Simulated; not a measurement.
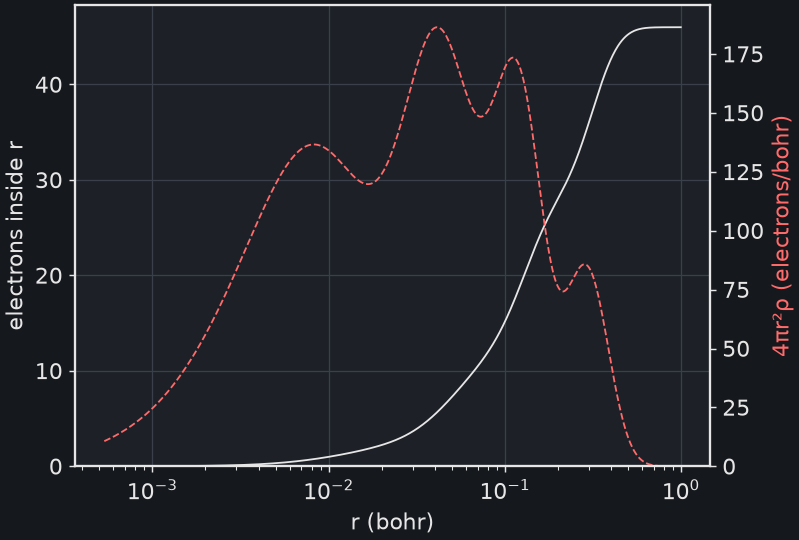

System: the Pu⁴⁸⁺ ion, configuration [Kr] 4d10. Method: scalar-relativistic Kohn-Sham, LDA (Slater exchange, Perdew-Wang correlation), spin-polarised, spherical densities, finite nucleus; computed with the in-house radial solver.

The plot shows the number of electrons inside radius r (solid) and the radial density 4πr²ρ (dashed).

> Describe it and give its main numbers.

The count levels off at 46 electrons. Half of them lie within 0.148 bohr, 90 % within 0.374 bohr and 99 % within 0.529 bohr. The radial density has minima at 0.0167, 0.0732 and 0.214 bohr, where the count stands at 1.8, 11.0 and 29.1; these part the shells that the density resolves.

The run behind this took 0.28 s of wall time on one thread of Arm Neoverse N1. The host was shared with other jobs, which can slow a run.
